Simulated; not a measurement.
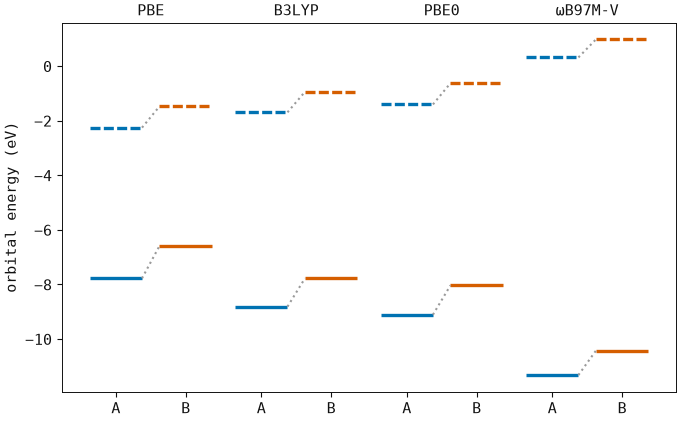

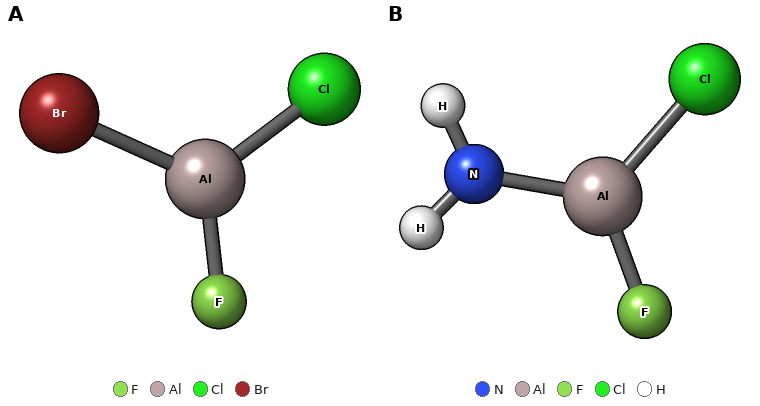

One change: A, AlBrClF (SMILES [F][Al]([Cl])[Br]), becomes B, AlNH₂ClF (SMILES [NH2][Al]([F])[Cl]). Br on Al is replaced by NH₂. HOMO (solid) and LUMO (dashed) computed in def2-TZVPP at PBE0-D4/def2-TZVP geometries, both minima by their frequencies, gas phase. Empty levels above zero depend strongly on the basis.

Q: What does the change do to HOMO and LUMO?

A: PBE: the HOMO rises by 1.19 eV, the LUMO rises by 0.78 eV, and the separation goes from 5.52 to 5.11 eV. B3LYP: the HOMO rises by 1.04 eV, the LUMO rises by 0.75 eV, and the separation goes from 7.12 to 6.84 eV. PBE0: the HOMO rises by 1.07 eV, the LUMO rises by 0.78 eV, and the separation goes from 7.71 to 7.41 eV. ωB97M-V: the HOMO rises by 0.89 eV, the LUMO rises by 0.66 eV, and the separation goes from 11.64 to 11.41 eV.

Q: Do the functionals agree on the effect?

A: They agree on the direction for both levels; the HOMO shift lies between 0.89 and 1.19 eV and the LUMO shift between 0.66 and 0.78 eV, while the separations themselves differ by up to 6.3 eV between functionals.
